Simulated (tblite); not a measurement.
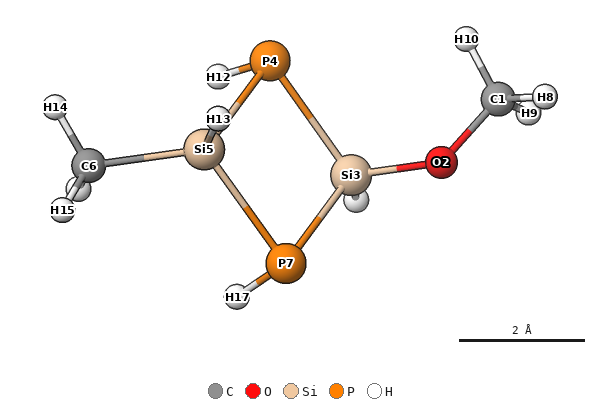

*The structure as given in the input (ball-and-stick view, seen at a tilt; atoms are numbered from 1 in the order of the input).*

Bond lengths as drawn: C–H 1.08 to 1.09 Å, C–O 1.40 Å, C–Si 1.90 Å, H–P 1.38 Å, H–Si 1.47 Å, O–Si 1.61 Å and P–Si 2.24 to 2.28 Å.

## Relaxed scan, with input and output: C2H10OP2Si2

System: C2H10OP2Si2, SMILES CO[Si@H]1P[Si@H](C)P1.
Method: GFN2-xTB relaxed scan under a harmonic restraint, gas phase (tblite 0.8.0).

The input
```
{"job": {"xc": "GFN2-xTB", "basis": "xTB", "coordinate": [["t", [11, 2, 4, 3], 0.3333333333333333], ["t", [2, 4, 11, 3], 0.3333333333333333], ["t", [4, 11, 2, 3], 0.3333333333333333]], "kind": "drive"}, "charge": 0, "multiplicity": 1}
C      3.384399     0.741095     0.040665
O      2.341717     0.078490     0.694551
Si     1.111855    -0.671209    -0.033846
P     -0.062139     0.778177    -1.320570
Si    -1.570872     0.511385     0.365908
C     -3.275750    -0.119274    -0.198828
P     -0.374149    -0.959770     1.623408
H      3.902874     1.358826     0.773215
H      4.081264     0.016401    -0.385154
H      2.994466     1.370568    -0.762962
H      1.522652    -1.869795    -0.774350
H     -0.605779    -0.192675    -2.141623
H     -1.667920     1.786849     1.090039
H     -3.742638     0.600380    -0.862226
H     -3.924184    -0.257458     0.659115
H     -3.204728    -1.067318    -0.724141
H     -0.918066    -2.092642     1.046035
```

The first line tells a small driver script what to run in tblite; the rest is the geometry in Å.

Hardware: 1 CPU thread, shared host.

Launch command:
```bash
OMP_NUM_THREADS=1 python <driver script> task.json out
```

Output
```
point  coordinate     E/eV
  0    -43.900     -597.82955
  1    -29.800     -597.52061
  2    -15.100     -597.28615
  3     -0.100     -597.19318
  4     14.800     -597.25634
  5     29.700     -597.47566
  6     43.700     -597.78499
  7     54.500     -597.96422
```

Summary

- outcome: converged
- wall time: 13 s
- peak memory: 0.19 GiB

Hardware: one thread of Intel Xeon at 2.5 GHz. The machine was shared with other jobs.
